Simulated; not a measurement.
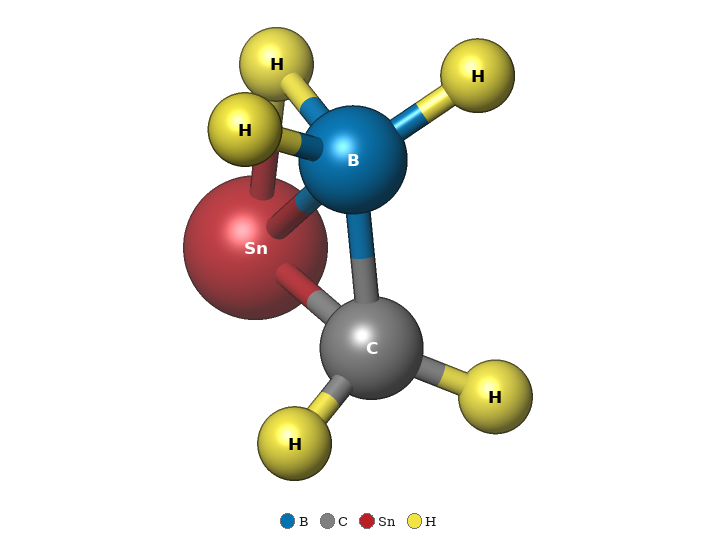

Computed geometry: PBE0-D4/def2-TZVP optimisation. No frequency run is at hand to confirm it as a minimum. Level of theory: RKS PBE0-D4/def2-TZVPP, core potentials on Sn.

Computed properties:

The species is CH₅BSn.
- HOMO energy (Kohn–Sham orbital): −6.66 eV
- LUMO energy (Kohn–Sham orbital): −3.11 eV
- HOMO–LUMO gap: 3.55 eV
- dispersion correction: −12.4 kJ/mol

The PBE0-D4/def2-TZVPP run behind this (8 atoms in its input) took 2.9 s (wall time) on 2 threads of Arm Neoverse V1. The host was shared with other jobs. The program was a development build.
